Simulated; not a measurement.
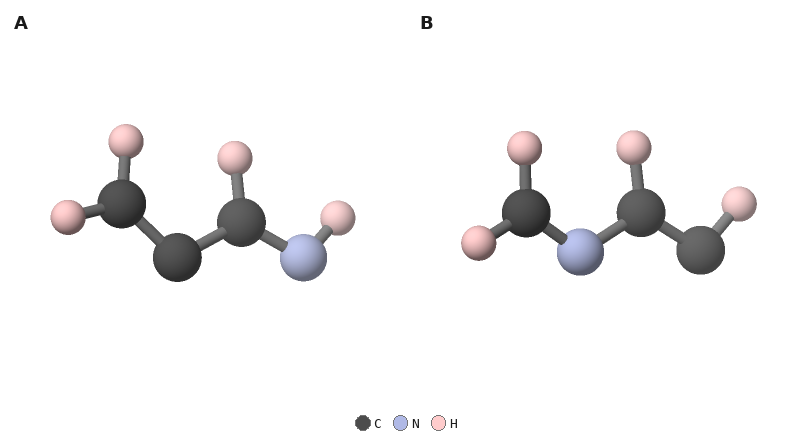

2 stationary structures of one formula. Charge −1, singlet. Geometries: PBE0-D4/def2-TZVPD. Electronic energies: PBE-D4/def2-TZVPPD, without zero-point energy. No frequency run is at hand to confirm each as a minimum. Each is one conformer, not always the lowest.

Rank them by energy, lowest first.

Answer. A is lowest (Cs); B lies 0.467 eV above it (Cs).

Timing: of two timed runs behind this (PBE-D4/def2-TZVPPD), the shorter took 2.3 s of wall time and the longer 2.5 s, on 2 threads of Arm Neoverse V1. Shared hosts; development build.
